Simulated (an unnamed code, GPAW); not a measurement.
# Polarising 1T-HfS2 under arsenene, AB with a field along the normal

The dipole of the cell at several fields, atoms fixed. What does the strongest field give, and what length does the slope stand for?

**Method.** GPAW 26.7.0, plane waves (400 eV), PAW setups, PBE, 9×9 mesh, a dipole layer in the vacuum; geometry relaxed without an applied field with the unnamed code. The cell's area is 11.21 Å², and e/ε0 = 180.95 V Å.

The runs, one held back:

```
field (V/Å)  dipole (e Å)
       −0.2       −0.1126
       −0.1       −0.0561
      −0.05       −0.0277
       0.05        0.0295
        0.1        0.0582
        0.2        0.1160
        0.3             ?
```

To predict: What is the dipole at 0.3 V/Å?

A: A line through the 6 points has the slope α = 0.572 e Å per V/Å and the intercept p₀ = 0.0012 e Å (r.m.s. residual 3.5e−04). At 0.3 V/Å it gives p = 0.0012 + 0.572 × 0.3 = 0.1727 e Å; the run gives 0.1738 e Å, so the response stays linear to 0.7 % of the induced part. Dividing by ε0 and the area: α/(ε0 A) = 0.572 × 180.95 / 11.21 = 9.23 Å, against 7.37 Å between the outer nuclei.

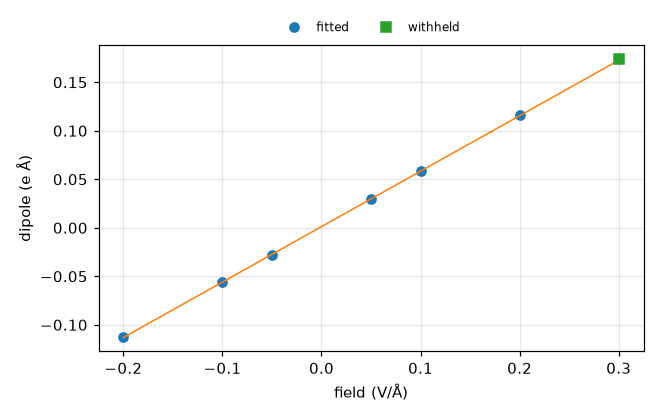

The line and the withheld run.

Caveats: This is the electronic response alone; ions that move would add to it in polar layers. No run was spin-polarised, so magnetic states weren't tested. Spin-orbit coupling is left out, which matters for the heavier atoms here.

Measured cost of this study's runs, whether or not they are used above (HfAs2S2, 5 atoms), on shared hosts:

| program | run | level | k-mesh | cutoff | hardware | runs | wall time |
| --- | --- | --- | --- | --- | --- | --- | --- |
| unnamed code | cell relaxation | PBE+D3(BJ) | 9×9×1 | 420 eV | 4 threads of Intel Xeon Platinum 8488C (Sapphire Rapids) | 1 | 34 s |

[Logs are printed without paths, hosts, clocks, repeated set-up lines and the standing remarks that a program may print on its own settings, such as how far it seeks lower states.]
